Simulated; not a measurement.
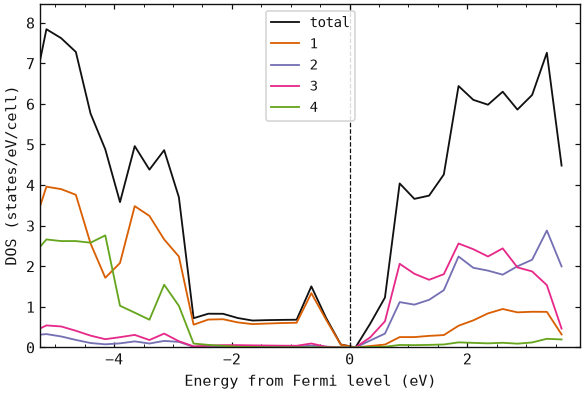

Density of states. Energies are counted from the Fermi level. The partial curves are projected on Löwdin-orthogonalised atomic shells.

System: YMgTiCl₂O₃ (interface cell), 8 atoms in the cell, cell charge +1 e.

DFT with r2SCAN, PAW plane waves, Ueff = 1.47 eV on Ti d, spin-polarised, 5×5×2 k mesh.

Assign each number in the legend. The candidates: Cl 3p, O 2p, Ti 3d, Y 4d.

Answer. 1 is O 2p; 2 is Y 4d; 3 is Ti 3d; 4 is Cl 3p.

Is there a gap at the Fermi level, and how wide?

Answer. There is a gap; over the k points computed it is 0.50 eV.

The atoms aren't at rest in this cell (largest force 3.0 eV/Å), so the relaxed material can differ. The run started without moments. The cell carries a charge of +1 e on a uniform background.

Time and hardware: the run behind this (8 atoms in its input) needed 1.9 min on one thread (processor not recorded). The program was a development build.
